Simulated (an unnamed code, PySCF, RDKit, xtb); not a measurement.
# C3H9NZn: ranking a sample of isomers, part 2 of 2

Which of a sample of isomers of C3H9NZn is the most stable in the gas at 298.15 K, and what are its properties? The sample is small against all isomers, and the most stable one of this formula need not be in it. One structure proposed beforehand is put among the starts (marked given), to see whether the search confirms or beats it.

xtb, the unnamed code and PySCF; isolated molecules. The steps go on from the part before.

**11. c380 at CCSD(T)/def2-SVP**

input.yaml reads:

```yaml
crystal:
  periodic: [false, false, false]
  atoms:
    - {symbol: C, position_ang: [-0.009871, 1.098033, -0.205053]}
    - {symbol: C, position_ang: [1.107703, 0.640895, 0.373606]}
    - {symbol: C, position_ang: [1.692594, -0.725190, 0.219643]}
    - {symbol: "N", position_ang: [-0.884689, 0.337654, -1.012335]}
    - {symbol: Zn, position_ang: [-2.195096, -0.592922, 0.607134]}
    - {symbol: H, position_ang: [-3.149448, 0.610567, 0.941936]}
    - {symbol: H, position_ang: [-0.365719, 2.110598, 0.002286]}
    - {symbol: H, position_ang: [-1.568342, -2.035330, 0.655254]}
    - {symbol: H, position_ang: [1.645449, 1.349146, 1.010472]}
    - {symbol: H, position_ang: [0.985773, -1.444498, -0.219593]}
    - {symbol: H, position_ang: [2.606827, -0.707308, -0.398936]}
    - {symbol: H, position_ang: [1.983510, -1.134840, 1.199418]}
    - {symbol: H, position_ang: [-0.424316, -0.415515, -1.517382]}
    - {symbol: H, position_ang: [-1.424376, 0.908730, -1.656451]}
basis:
  gaussian: {orbitals: def2-SVP}
correlation: {method: ccsd_t, frozen_orbitals: {H: 0, Zn: 5, "N": 1, C: 1}}
```

Run with:

```
$ dft run input.yaml --threads 2 --pin off --max-ram 6090MiB --events-out events.jsonl --progress --plain --runs-dir runs
```

Log, cut to the lines that bear on the results:

```text
Warning: RAYON_NUM_THREADS=2 ignored (pool sized by the plan → 2); use --threads N
Functional definition: HF
  name "HF"
[...]
1351 factors; integrals over basis functions are off by at most 1.2e-3 eV
[...]
mean field -53080.58306498 eV, -1950.6754483267 hartree, gradient 6.3e-6 eV, S^2 0.000000; 0 other end points of the search recorded, 0 dependent functions left out
9 core orbitals not correlated: weight in the atoms' cores, before any rotation towards them, 1.000 or more for the frozen orbitals, at most 0.000 for the correlated occupied ones
reference -53080.58306498 eV, -1950.6754483267 hartree; 23, 23 occupied and 100, 100 virtual orbitals, 1351 factors
second order -26.68319762 eV of doubles, -0.00000000 eV of singles
cycle   1  -26.50384849 eV  change    1.8e-1 eV  update   1.3e-1
[...]
cycle   9  -27.48769379 eV  change    3.1e-5 eV  update   4.2e-5
perturbative correction -0.85968167 eV, -0.0315927185 hartree
Total energy: -53108.93044044 eV, -1951.7171951601 hartree
```

It took 41 s on 2 threads of Arm Neoverse V2, shared host; peak memory 1.1 GiB.

**12. Putting it together**

Energies in kcal/mol from c137; G adds the thermal terms to the CCSD(T)/def2-SVP + MP2/def2-TZVPP - MP2/def2-SVP energy. The columns left of the relaxed level are at the tight-binding geometries.

```csv
label,SMILES,spin,GFN2-xTB,HF/STO-3G,r2SCAN-D4/def2-SVP,PBE0-D4/def2-SVP,HF/def2-SVP,MP2/def2-SVP,CCSD(T)/def2-SVP + MP2/def2-TZVPP - MP2/def2-SVP,G,share at equilibrium,T1
c137,C[CH](C)[Zn][NH2],singlet,0.0,0.0,0.0,0.0,0.0,0.0,0.0,0.0,100.0 %,0.012
c380,[CH3][CH][CH][NH2].[ZnH2] ‡,singlet,-20.5,101.0,21.1,25.2,18.9,27.7,30.2,25.3,< 0.1 %,0.011
```

‡ marks the bonded skeleton alone, with all bonds drawn single: no Lewis structure was assigned that passes a check against the bond lengths.

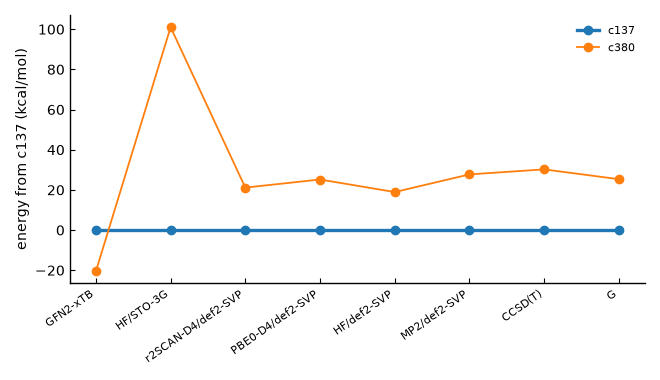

The finalists at each level, measured from c137.

Lowest found: c137, `C[CH](C)[Zn][NH2]`, a singlet. Bond lengths: C1–C2 1.528 Å, C2–C3 1.528 Å, C2–Zn5 1.958 Å, N4–Zn5 1.825 Å, C1–H6 1.107 Å, C1–H7 1.102 Å, C1–H8 1.103 Å, C2–H9 1.106 Å, C3–H10 1.103 Å, C3–H11 1.102 Å, C3–H12 1.107 Å, N4–H13 1.017 Å, N4–H14 1.017 Å. Some angles: C1–C2–C3 111.4°, C1–C2–Zn5 111.7°, C3–C2–Zn5 111.7°, C2–Zn5–N4 175.6°, C1–C2–H9 107.9°, C3–C2–H9 107.9°, Zn5–C2–H9 106.0°, C2–C1–H6 111.3°, C2–C1–H7 112.6°, C2–C1–H8 112.0°.

```xyz
14

C    -0.9163    0.1146    1.3733
C     0.3250    0.4043    0.5310
C     1.4494   -0.5834    0.8384
N    -0.5244    0.3609   -3.1518
Zn   -0.0936    0.4512   -1.3807
H    -0.6795    0.1200    2.4545
H    -1.7171    0.8554    1.2159
H    -1.3434   -0.8782    1.1510
H     0.6829    1.4183    0.7902
H     1.1697   -1.6197    0.5829
H     2.3773   -0.3526    0.2903
H     1.7023   -0.5828    1.9159
H     0.2196    0.4314   -3.8414
H    -1.3055    0.9143   -3.4949
```

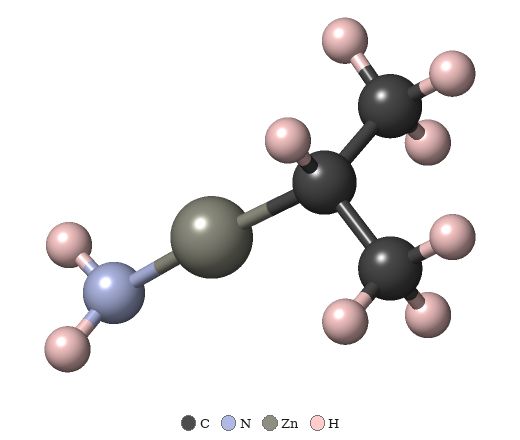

The lowest structure found, seen from a chosen angle (carbon dark grey, nitrogen light blue, zinc grey, hydrogen pink).

**13. Density, orbitals and dipole (PBE0/def2-SVPD)**

input.yaml reads:

```yaml
crystal:
  periodic: [false, false, false]
  atoms:
    - {symbol: C, position_ang: [-0.916313, 0.114607, 1.373263]}
    - {symbol: C, position_ang: [0.325026, 0.404317, 0.531039]}
    - {symbol: C, position_ang: [1.449353, -0.583399, 0.838392]}
    - {symbol: "N", position_ang: [-0.524381, 0.360946, -3.151819]}
    - {symbol: Zn, position_ang: [-0.093587, 0.451174, -1.380718]}
    - {symbol: H, position_ang: [-0.679517, 0.119963, 2.454451]}
    - {symbol: H, position_ang: [-1.717088, 0.855407, 1.215871]}
    - {symbol: H, position_ang: [-1.343384, -0.878188, 1.151041]}
    - {symbol: H, position_ang: [0.682874, 1.418307, 0.790221]}
    - {symbol: H, position_ang: [1.169747, -1.619727, 0.582911]}
    - {symbol: H, position_ang: [2.377291, -0.352619, 0.290251]}
    - {symbol: H, position_ang: [1.702285, -0.582828, 1.915928]}
    - {symbol: H, position_ang: [0.219603, 0.431356, -3.841433]}
    - {symbol: H, position_ang: [-1.305473, 0.914338, -3.494887]}
basis:
  gaussian: {orbitals: def2-SVPD}
hamiltonian: {xc: {name: PBE0}}
output: {forces: true, orbitals: {seedname: orbitals}}
```

Run with:

```
$ dft run input.yaml --threads 2 --pin off --max-ram 6090MiB --events-out events.jsonl --progress --plain --runs-dir runs
```

Log, cut to the lines that bear on the results:

```text
Warning: RAYON_NUM_THREADS=2 ignored (pool sized by the plan → 2); use --threads N
[... 2 set-up lines as earlier in the session ...]
[...]
1826 factors; integrals over basis functions are off by at most 1.2e-3 eV
[...]
mean field -53145.58414233 eV, -1953.0641938600 hartree, gradient 2.3e-5 eV, S^2 0.000000; 0 other end points of the search recorded, 0 dependent functions left out
[...]
reference -53145.58418784 eV, -1953.0641955324 hartree; 32, 32 occupied and 154, 154 virtual orbitals, 1826 factors
Total energy: -53145.58418784 eV, -1953.0641955324 hartree
Atom 0 at    -0.916313     0.114607     1.373263 Å, force    -0.083144    -0.017237     0.053942 eV/Å
Atom 1 at     0.325026     0.404317     0.531039 Å, force    -0.000030     0.029578    -0.037919 eV/Å
Atom 2 at     1.449353    -0.583399     0.838392 Å, force     0.075814    -0.064350     0.018483 eV/Å
Atom 3 at    -0.524381     0.360946    -3.151819 Å, force    -0.006371     0.208082    -0.319886 eV/Å
Atom 4 at    -0.093587     0.451174    -1.380718 Å, force     0.065243    -0.019303     0.318822 eV/Å
Atom 5 at    -0.679517     0.119963     2.454451 Å, force     0.001708     0.004204    -0.045653 eV/Å
Atom 6 at    -1.717088     0.855407     1.215871 Å, force     0.042283    -0.034741     0.007086 eV/Å
Atom 7 at    -1.343384    -0.878188     1.151041 Å, force     0.021155     0.056326     0.007242 eV/Å
Atom 8 at     0.682874     1.418307     0.790221 Å, force    -0.018379    -0.047953    -0.018859 eV/Å
Atom 9 at     1.169747    -1.619727     0.582911 Å, force     0.015907     0.057815     0.008229 eV/Å
Atom 10 at     2.377291    -0.352619     0.290251 Å, force    -0.047131    -0.008225     0.027105 eV/Å
Atom 11 at     1.702285    -0.582828     1.915928 Å, force    -0.017146     0.009821    -0.041311 eV/Å
Atom 12 at     0.219603     0.431356    -3.841433 Å, force    -0.060021    -0.075987     0.019336 eV/Å
Atom 13 at    -1.305473     0.914338    -3.494887 Å, force     0.010112    -0.098029     0.003381 eV/Å
Dipole moment:     0.064466     0.184112     0.029090 e Å
```

Run time: 6.6 s. Hardware: 2 threads of Arm Neoverse V2, shared host; peak memory 0.58 GiB.

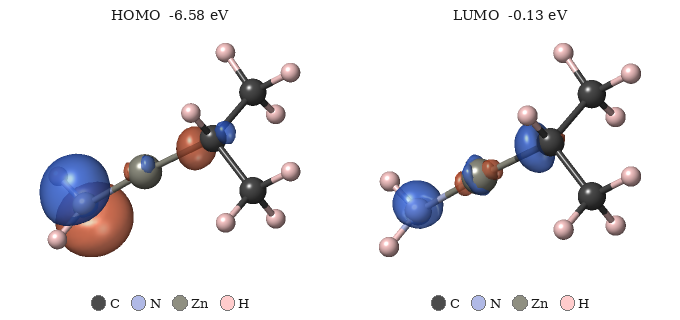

Frontier orbitals of this run, surfaces at ±0.2 Å^-3/2.

**14. Electronic excitations (TD-CAM-B3LYP/def2-SVPD)**

An in-house driver calls PySCF's response routines at TD-CAM-B3LYP/def2-SVPD; it has no typed input.

Log:

```text
coarse grid: 50352 points
cycle   1  E = -1953.4361298541  dE = -1.031e-01  |g| = 7.319e-01  |ddm| = 5.117e+00
cycle   2  E = -1953.3727034420  dE =  6.343e-02  |g| = 9.859e-01  |ddm| = 3.333e+00
cycle   3  E = -1953.5326836869  dE = -1.600e-01  |g| = 5.084e-02  |ddm| = 1.886e+00
cycle   4  E = -1953.5331754567  dE = -4.918e-04  |g| = 3.281e-02  |ddm| = 1.387e-01
cycle   5  E = -1953.5334567465  dE = -2.813e-04  |g| = 6.542e-03  |ddm| = 5.625e-02
cycle   6  E = -1953.5334660545  dE = -9.308e-06  |g| = 3.281e-03  |ddm| = 1.947e-02
cycle   7  E = -1953.5334685402  dE = -2.486e-06  |g| = 7.168e-04  |ddm| = 7.115e-03
final grid: 106008 points
cycle   8  E = -1953.5334375040  dE = -1.102e-07  |g| = 7.204e-04  |ddm| = 3.777e-03
cycle   9  E = -1953.5334374711  dE =  3.295e-08  |g| = 9.380e-04  |ddm| = 2.934e-03
cycle  10  E = -1953.5334375988  dE = -1.278e-07  |g| = 7.081e-05  |ddm| = 1.675e-03
cycle  11  E = -1953.5334376001  dE = -1.251e-09  |g| = 2.699e-05  |ddm| = 1.753e-04
cycle  12  E = -1953.5334376005  dE = -3.574e-10  |g| = 6.786e-06  |ddm| = 1.031e-04
converged SCF energy = -1953.5334376005

Static polarisability (au): isotropic 71.608, principal 60.617 65.926 88.282

Singlet excitations
state   eV       nm        f      main configurations
  1   5.3232    232.9   0.07288   H->L 0.80, H-1->L 0.12
  2   5.4520    227.4   0.00082   H->L+1 0.94
  3   6.0795    203.9   0.00163   H->L+2 0.66, H-1->L 0.23
  4   6.1196    202.6   0.03879   H-1->L+1 0.95
  5   6.1981    200.0   0.16946   H-1->L 0.54, H->L+2 0.18, H->L 0.10
  6   6.6606    186.1   0.06675   H-1->L+2 0.80, H->L+2 0.10
  7   7.0787    175.2   0.00367   H->L+3 0.61, H->L+4 0.20
  8   7.4336    166.8   0.19055   H-1->L+3 0.68, H->L+4 0.10

Triplet excitations (Tamm-Dancoff, eV): 4.8028 5.3514 5.4479
```

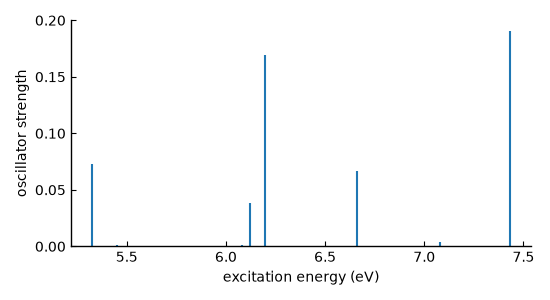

Vertical excitations as sticks.

The roots found:

```csv
excited state,energy (eV),strength
1,5.323,0.0729
2,5.452,0.0008
3,6.080,0.0016
4,6.120,0.0388
5,6.198,0.1695
6,6.661,0.0668
7,7.079,0.0037
8,7.434,0.1905
```

**15. NMR shieldings (GIAO PBE0/pcSseg-1)**

An in-house driver calls PySCF's response routines at GIAO PBE0/pcSseg-1; it has no typed input.

Log:

```text
coarse grid: 50352 points
cycle   1  E = -1953.0490718802  dE = -1.867e-01  |g| = 1.144e+00  |ddm| = 3.257e+00
cycle   2  E = -1952.7836100305  dE =  2.655e-01  |g| = 2.042e+00  |ddm| = 1.535e+00
cycle   3  E = -1953.1973774622  dE = -4.138e-01  |g| = 1.167e-01  |ddm| = 9.314e-01
cycle   4  E = -1953.1989343977  dE = -1.557e-03  |g| = 6.607e-02  |ddm| = 1.251e-01
cycle   5  E = -1953.1998773811  dE = -9.430e-04  |g| = 7.932e-03  |ddm| = 5.007e-02
cycle   6  E = -1953.1998872550  dE = -9.874e-06  |g| = 2.801e-03  |ddm| = 6.839e-03
final grid: 106008 points
cycle   7  E = -1953.1998800655  dE =  1.036e-06  |g| = 3.764e-03  |ddm| = 3.994e-03
cycle   8  E = -1953.1998774075  dE =  2.658e-06  |g| = 5.802e-03  |ddm| = 5.207e-03
cycle   9  E = -1953.1998827280  dE = -5.320e-06  |g| = 9.313e-04  |ddm| = 2.984e-03
cycle  10  E = -1953.1998828194  dE = -9.144e-08  |g| = 8.292e-05  |ddm| = 4.063e-04
cycle  11  E = -1953.1998828205  dE = -1.089e-09  |g| = 1.083e-05  |ddm| = 5.047e-05
cycle  12  E = -1953.1998828205  dE = -2.319e-11  |g| = 3.845e-06  |ddm| = 1.472e-05
converged SCF energy = -1953.1998828205

GIAO shielding tensors (ppm)
atom      isotropic    diamagn.    paramagn.     s11        s22        s33       span
  0 C      161.246     245.406     -84.160    145.223    154.253    184.263     39.040
  1 C      169.463     245.757     -76.294    162.331    169.690    176.367     14.036
  2 C      161.263     245.158     -83.895    145.241    154.281    184.267     39.026
  3 N      279.401     312.792     -33.391    241.882    289.377    306.943     65.062
  4 Zn    1561.653    2523.300    -961.648   1096.086   1153.907   2434.965   1338.880
  5 H       30.035      28.932       1.103     25.878     27.134     37.093     11.215
  6 H       29.781      29.584       0.197     24.786     28.222     36.335     11.549
  7 H       30.052      29.948       0.104     25.662     28.667     35.827     10.165
  8 H       30.424      31.115      -0.691     27.561     27.626     36.084      8.523
  9 H       30.055      29.782       0.273     25.669     28.671     35.825     10.155
 10 H       29.782      29.344       0.439     24.784     28.224     36.339     11.554
 11 H       30.036      28.770       1.266     25.885     27.129     37.092     11.208
 12 H       32.144      30.098       2.046     24.010     26.683     45.740     21.730
 13 H       32.146      30.175       1.971     24.013     26.681     45.743     21.730
```

Isotropic shieldings (absolute, not shifts):

```csv
atoms,shielding (ppm)
C1,161.2
C2,169.5
C3,161.3
N4,279.4
Zn5,1561.7
H6,30.04
H7,29.78
H8,30.05
H9,30.42
H10,30.05
H11,29.78
H12,30.04
H13,32.14
H14,32.15
```

**16. The cation at the same geometry (PBE0/def2-SVPD)**

input.yaml, as its differences from that of step 13:

```diff
@@ -19,3 +19,4 @@
   gaussian: {orbitals: def2-SVPD}
+total_charge: 1
+magnetization: {spin_polarized: true, initial_magnetization: 1}
 hamiltonian: {xc: {name: PBE0}}
-output: {forces: true, orbitals: {seedname: orbitals}}
```

Run with:

```
$ dft run input.yaml --threads 2 --pin off --max-ram 6090MiB --events-out events.jsonl --progress --plain --runs-dir runs
```

Log:

```text
Warning: RAYON_NUM_THREADS=2 ignored (pool sized by the plan → 2); use --threads N
[... 2 set-up lines as earlier in the session ...]
  parameter a = 0.25
  parameter kappa = 0.804
  parameter beta = 0.06672455060314922
  exchange = (1 - a)*pbe_x(kappa = kappa, mu = beta*pi^2/3) + a*exact_x
  correlation = pbe_c(beta = beta)
1689 factors; their error is unknown
mean field evaluation 1: about -53107.9651 eV, gradient 8.4e1 eV
mean field evaluation 2: about -53057.8735 eV, gradient 1.3e2 eV
mean field evaluation 4: about -53129.0665 eV, gradient 3.8e1 eV
mean field evaluation 8: about -53136.9467 eV, gradient 7.4e-1 eV
mean field evaluation 16: about -53137.0735 eV, gradient 8.6e-3 eV
mean field -53137.07345706 eV, -1952.7514319448 hartree, gradient 6.5e-5 eV, S^2 0.769838; 2 other end points of the search recorded, 0 dependent functions left out
reference -53137.07350230 eV, -1952.7514336075 hartree; 32, 31 occupied and 154, 155 virtual orbitals, 1689 factors
Total energy: -53137.07350230 eV, -1952.7514336075 hartree
```

Run time: 12 s. Hardware: 2 threads of Arm Neoverse V2, shared host; peak memory 0.71 GiB.

Difference from the parent: 8.51 eV.

**17. The anion at the same geometry (PBE0/def2-SVPD)**

input.yaml, as its differences from that of step 16:

```diff
@@ -1 +1,4 @@
+basis:
+  gaussian:
+    orbitals: def2-SVPD
 crystal:
@@ -6,3 +9,3 @@
     - {symbol: C, position_ang: [1.449353, -0.583399, 0.838392]}
-    - {symbol: "N", position_ang: [-0.524381, 0.360946, -3.151819]}
+    - {symbol: N, position_ang: [-0.524381, 0.360946, -3.151819]}
     - {symbol: Zn, position_ang: [-0.093587, 0.451174, -1.380718]}
@@ -17,6 +20,9 @@
     - {symbol: H, position_ang: [-1.305473, 0.914338, -3.494887]}
-basis:
-  gaussian: {orbitals: def2-SVPD}
-total_charge: 1
-magnetization: {spin_polarized: true, initial_magnetization: 1}
-hamiltonian: {xc: {name: PBE0}}
+hamiltonian:
+  xc: {name: PBE0}
+magnetization:
+  spin_polarized: true
+  initial_magnetization: 1
+scf:
+  lower_state_search: "off"
+total_charge: -1
```

Run with:

```
$ dft run input.yaml --threads 2 --pin off --max-ram 6090MiB --events-out events.jsonl --progress --plain --runs-dir runs
```

Log, cut to the lines that bear on the results:

```text
Warning: RAYON_NUM_THREADS=2 ignored (pool sized by the plan → 2); use --threads N
[... 2 set-up lines as earlier in the session ...]
[...]
1689 factors; their error is unknown
[...]
mean field -53144.50337374 eV, -1953.0244763466 hartree, gradient 6.8e-6 eV, S^2 0.751418; 0 other end points of the search recorded, 0 dependent functions left out
reference -53144.50342067 eV, -1953.0244780715 hartree; 33, 32 occupied and 153, 154 virtual orbitals, 1689 factors
Total energy: -53144.50342067 eV, -1953.0244780715 hartree
Checks for a lower state left out: stability, starts, cluster_reference, orbital_swaps, neighbouring_geometries, increment
```

Run time: 11 s. Hardware: 2 threads of Arm Neoverse V2, shared host; peak memory 0.63 GiB.

Parent less the species with the added electron: -1.08 eV. The extra electron isn't bound at this geometry, so the number measures the basis, not the molecule.

**18. The triplet at the same geometry (PBE0/def2-SVPD)**

input.yaml, as its differences from that of step 17:

```diff
@@ -24,5 +24,2 @@
   spin_polarized: true
-  initial_magnetization: 1
-scf:
-  lower_state_search: "off"
-total_charge: -1
+  initial_magnetization: 2
```

Run with:

```
$ dft run input.yaml --threads 2 --pin off --max-ram 6090MiB --events-out events.jsonl --progress --plain --runs-dir runs
```

Log, cut to the lines that bear on the results:

```text
Warning: RAYON_NUM_THREADS=2 ignored (pool sized by the plan → 2); use --threads N
[... 7 set-up lines as earlier in the session ...]
1689 factors; their error is unknown
mean field evaluation 1: about -53123.5585 eV, gradient 6.4e1 eV
mean field evaluation 2: about -53081.9977 eV, gradient 1.1e2 eV
mean field evaluation 4: about -53136.6927 eV, gradient 2.7e1 eV
mean field evaluation 8: about -53140.7610 eV, gradient 6.3e-1 eV
mean field evaluation 16: about -53140.8933 eV, gradient 2.0e-1 eV
mean field evaluation 32: about -53140.8935 eV, gradient 2.1e-5 eV
mean field -53140.89348568 eV, -1952.8918154073 hartree, gradient 9.2e-6 eV, S^2 2.007260; 7 other end points of the search recorded, 0 dependent functions left out
reference -53140.89353236 eV, -1952.8918171227 hartree; 33, 31 occupied and 153, 155 virtual orbitals, 1689 factors
Total energy: -53140.89353236 eV, -1952.8918171227 hartree
```

Wall time 24 s (2 threads of Arm Neoverse V2, shared host); peak memory 0.74 GiB.

It lies 4.69 eV above the singlet.

**19. Outcome**

The summary covers parts 1 to 2.

| quantity | value |
| --- | --- |
| lowest structure found | C[CH](C)[Zn][NH2], singlet |
| next finalist | [CH3][CH][CH][NH2].[ZnH2] ‡, singlet, 25.3 kcal/mol higher in G |
| share at equilibrium, among the finalists | 100.0 % |
| funnel | 10 starts, 4 minima at GFN2-xTB, 6 screening runs, 3 relaxed, 2 ranked |
| dipole moment (PBE0/def2-SVPD) | 0.95 D |
| HOMO energy (PBE0/def2-SVPD) | -6.58 eV |
| LUMO energy (PBE0/def2-SVPD) | -0.13 eV |
| HOMO–LUMO gap (PBE0/def2-SVPD) | 6.45 eV |
| lowest excitation (TD-CAM-B3LYP/def2-SVPD) | 5.32 eV (f = 0.073) |
| strongest of the states computed, same level | 7.43 eV (f = 0.191) |
| lowest triplet excitation, same level, Tamm-Dancoff | 4.80 eV |
| vertical ionisation energy | 8.51 eV |
| vertical electron affinity | -1.08 eV (unbound: the value depends on the basis) |
| vertical triplet less singlet | +4.69 eV |

In words: The search ends on `C[CH](C)[Zn][NH2]`. The margin of 25.3 kcal/mol over the next finalist is beyond the usual error of the last level; it says nothing of structures that weren't ranked. HF/STO-3G, r2SCAN-D4/def2-SVP, PBE0-D4/def2-SVP, HF/def2-SVP and MP2/def2-SVP already put its bonding pattern lowest among the structures in one piece; GFN2-xTB favours the singlet [CH3][CH][CH][NH2].[ZnH2] ‡. The structure proposed beforehand is the winner. Lowest found is not proven lowest: the search is finite, and each finalist counts with one conformer. Only 1 drawn pattern was tried, so whole families of isomers are missing, and the result ranks this sample alone. The lowest isomer need not be the one that is made and kept in a bottle, which depends on barriers.

‡ marks the bonded skeleton alone, with all bonds drawn single: no Lewis structure was assigned that passes a check against the bond lengths.
